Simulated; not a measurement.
GeH₄O₂F₂: several calculations on one system

**1. Relaxation**

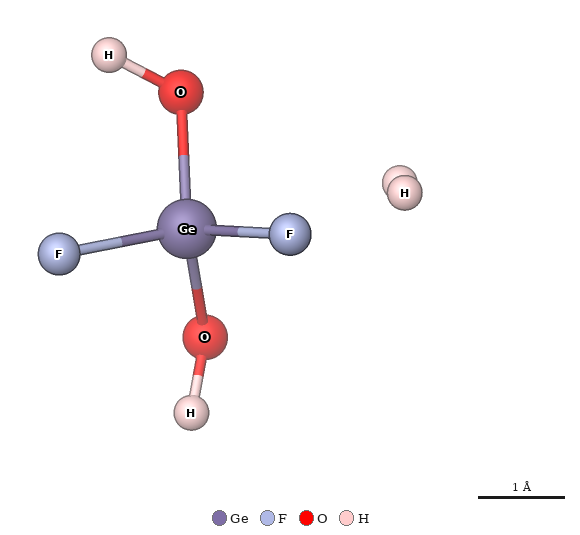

This is the input geometry for a relaxation of GeH$_{4}$O$_{2}$F$_{2}$. A ball-and-stick model, seen at a tilt.

The run was meant to prepare an end point of a later path (reaction) calculation, from a guessed geometry; whether the relaxed structure still is that end point isn't judged here.

These are results of RKS PBE/def2-SVP, not measurements.

Input
```yaml
crystal:
  periodic: [false, false, false]
  atoms:
    - { symbol: Ge, position_ang: [-0.071345, -0.118138, -0.037462] }
    - { symbol: F, position_ang: [-0.024135, -0.28311, 1.665672] }
    - { symbol: O, position_ang: [1.536524, -0.172727, -0.756468] }
    - { symbol: H, position_ang: [1.921802, -1.0646, -0.649272] }
    - { symbol: O, position_ang: [-0.921056, 1.34667, -0.523704] }
    - { symbol: H, position_ang: [-1.766117, 1.091391, -0.94346] }
    - { symbol: F, position_ang: [-0.977721, -1.517977, -0.560479] }
    - { symbol: H, position_ang: [1.230877, 2.033347, 1.088063] }
    - { symbol: H, position_ang: [1.00667, 1.579844, 1.603008] }
basis:
  gaussian: { orbitals: def2-SVP }
hamiltonian:
  xc: pbe
relax:
  f_tol: 0.03
  max_steps: 50
```

Launched with:
```bash
dft run input.yaml --threads 2 --pin off --max-ram 3072MiB --backend cpu --events-out ev --progress --plain --runs-dir out
```

Where does the relaxation end?

Answer. The largest move after the best rigid fit is that of H8, 1.53 Å. Largest moves by element: H 1.53 Å, O 0.86 Å, F 0.58 Å, Ge 0.44 Å. Near-neighbour distances that change, for instance: H8–H9 0.722 → 0.770 Å, Ge1–F2 1.712 → 1.749 Å, Ge1–O3 1.762 → 1.757 Å, Ge1–F7 1.748 → 1.744 Å. Among the angles between lasting bonds that change: O3–Ge1–F7 109.0° → 113.1°, F2–Ge1–O3 112.2° → 109.3°, O3–Ge1–O5 110.7° → 108.3°. Among other motions, groups turn about Ge1–O3 by about 40°, Ge1–O5 by about 30°. After 22 accepted moves (26 points after the start) the energy has fallen by 16.5 kJ/mol. Largest force component: 1.3 eV/Å at the start, 0.025 eV/Å at the end. The line search rejected the trial steps at points 8, 10, 16, 23 of the run, counted from 0. The forces were under the threshold at step 17 (counted from 0), but the run went on from there.

The structure at the end:

```xyz
9

Ge   -0.2532   -0.2698   -0.4060
F     0.0337    0.1339    1.2718
O     1.2866   -0.4822   -1.2252
H     1.9625   -0.8140   -0.6025
O    -1.1663    0.9663   -1.2604
H    -2.1248    0.8379   -1.1214
F    -1.1928   -1.7364   -0.3240
H     1.9385    2.4014    2.3992
H     1.4513    1.8575    2.1544
```

After the run, drawn alike:

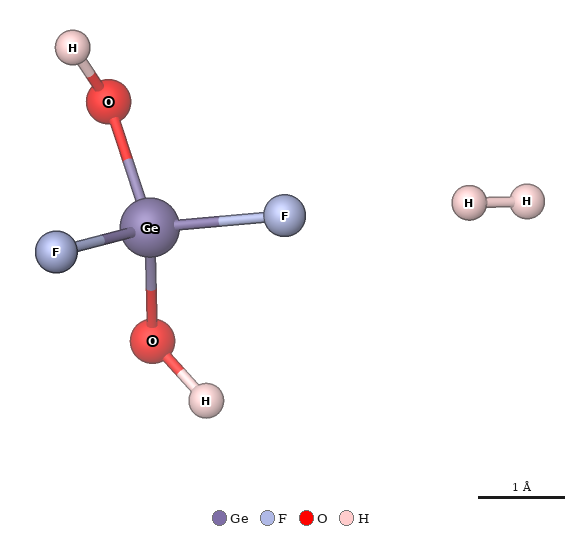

**2. Relaxation**

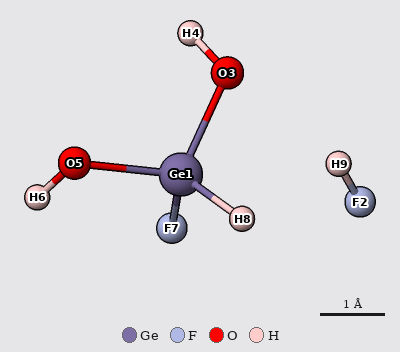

This is the input geometry for a relaxation of GeH₄O₂F₂. Style: ball-and-stick. Shown at a tilt.

The run was meant to prepare an end point of a later path (reaction) calculation, from a guessed geometry; whether the relaxed structure still is that end point isn't judged here.

Method: RKS PBE/def2-SVP.

Input
```yaml
crystal:
  periodic: [false, false, false]
  atoms:
    - { symbol: Ge, position_ang: [-0.096891, 0.50202, -0.095744] }
    - { symbol: F, position_ang: [0.825931, -0.06594, 2.578115] }
    - { symbol: O, position_ang: [1.547353, -0.15634, -0.261219] }
    - { symbol: H, position_ang: [1.666042, -0.663236, -1.084625] }
    - { symbol: O, position_ang: [-0.60616, 1.222752, -1.64324] }
    - { symbol: H, position_ang: [-1.493612, 0.89275, -1.886024] }
    - { symbol: F, position_ang: [-1.288222, -0.748817, 0.198967] }
    - { symbol: H, position_ang: [0.046653, 1.469109, 1.095979] }
    - { symbol: H, position_ang: [1.334405, 0.442403, 1.983691] }
basis:
  gaussian: { orbitals: def2-SVP }
hamiltonian:
  xc: pbe
relax:
  f_tol: 0.03
  max_steps: 50
```

Launched with:
```bash
dft run input.yaml --threads 2 --pin off --max-ram 3072MiB --backend cpu --events-out ev --progress --plain --runs-dir out
```

What does the optimiser find from here?

The atom that moves furthest after the best rigid fit is H9 (0.85 Å). Largest moves by element: H 0.85 Å, O 0.33 Å, F 0.27 Å, Ge 0.24 Å. Some distances before and after: Ge1–O3 1.779 → 1.805 Å, F2–H9 0.933 → 0.958 Å, Ge1–H8 1.541 → 1.529 Å. Bond angles that change, for instance: O3–Ge1–H8 102.6° → 109.9°, O3–Ge1–O5 109.5° → 104.1°. After 10 geometry steps the energy has fallen by 0.412 eV. Largest force component: 0.39 eV/Å at the start, 0.016 eV/Å at the end. The run took 20 s on 2 threads of Arm Neoverse V2 (shared host), peak memory 0.15 GiB.

The structure at the end:

```xyz
9

Ge   -0.1976    0.6987    0.0006
F     1.0275   -0.1523    2.4374
O     1.4844    0.0438   -0.0041
H     1.6675   -0.4625   -0.8191
O    -0.5265    1.0666   -1.7125
H    -1.3842    0.6813   -1.9763
F    -1.3436   -0.5689    0.3883
H    -0.2901    1.8897    0.9548
H     1.4981   -0.3016    1.6169
```

After the run, drawn alike:

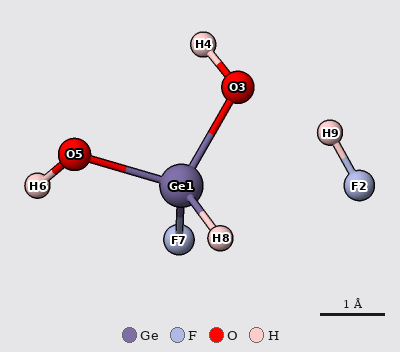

**3. Path**

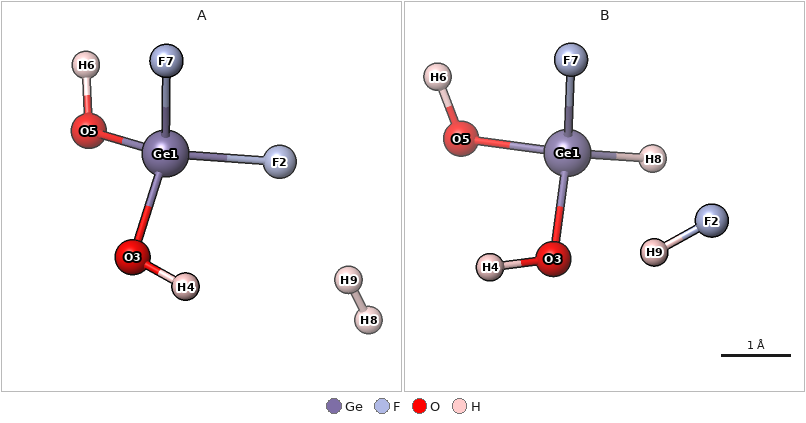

The two relaxed end points of a path for GeH4O2F2, made up at the start of GeH$_{2}$O$_{2}$F$_{2}$ and H2. The picture is a ball-and-stick view, seen from a free direction.

Level of theory: RKS PBE/def2-SVP.

Run with 5 movable images; climbing image; force threshold 0.05 eV/Å; iteration limit 60.

Start:
```xyz
9

Ge   -0.2502   -0.2858   -0.3897
F     0.0278    0.1705    1.2762
O     1.2941   -0.5221   -1.1939
H     1.9670   -0.8336   -0.5577
O    -1.1597    0.9223   -1.2870
H    -2.1189    0.7973   -1.1489
F    -1.1890   -1.7500   -0.2667
H     1.9249    2.4739    2.3419
H     1.4395    1.9222    2.1117
```

End:
```xyz
9

Ge   -0.2281    0.6742    0.0614
F     1.4588    0.0058    2.2684
O     1.4584    0.0966   -0.2216
H     1.5190   -0.4422   -1.0340
O    -0.8788    0.9382   -1.5772
H    -1.7480    0.5014   -1.6639
F    -1.2160   -0.6223    0.7047
H    -0.2116    1.9072    0.9652
H     1.7817   -0.1641    1.3830
```

What barrier does the band find between them, and by what path?

The highest point, image 3, lies 33.8 kcal/mol above the start and 31.6 kcal/mol above the end; the end is at +2.2 kcal/mol relative to the start. Breaking: Ge1–F2 (1.75 → 2.01 at the top → 2.86 Å), H8–H9 (0.77 → 1.05 at the top → 2.90 Å). Forming: F2–H9 (2.40 → 1.17 at the top → 0.96 Å), Ge1–H8 (4.45 → 1.76 at the top → 1.53 Å). The band converged in 18 iterations. The largest component of the band force went from 5.4 to 0.046 eV/Å. The climbing image converged on the top of the path. Its vibrational analysis gives one imaginary mode (908i cm⁻¹), as a transition state must have.

Energies of the converged images:

```
image  path (Å)  E (kcal/mol)
    0      0.00           0.0
    1      1.32           0.2
    2      2.63           2.4
    3      3.95          33.8
    4      5.35          14.8
    5      6.76          10.5
    6      8.16           2.2
```

The geometry at the top of the path:

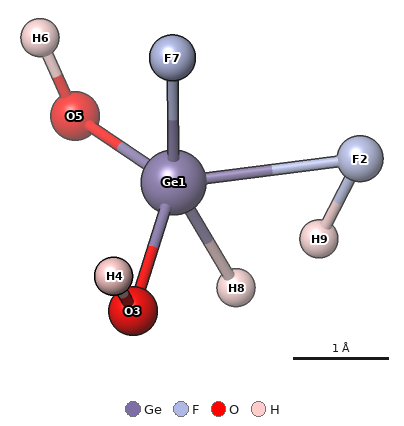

Limits of the set-up: the start holds two separate molecules, 2.4 Å apart at their closest, whose relative position is a soft coordinate and is computed without a dispersion correction.

The run took 2.5 min on 2 threads of Arm Neoverse V2, on a shared host, peak memory 0.15 GiB.
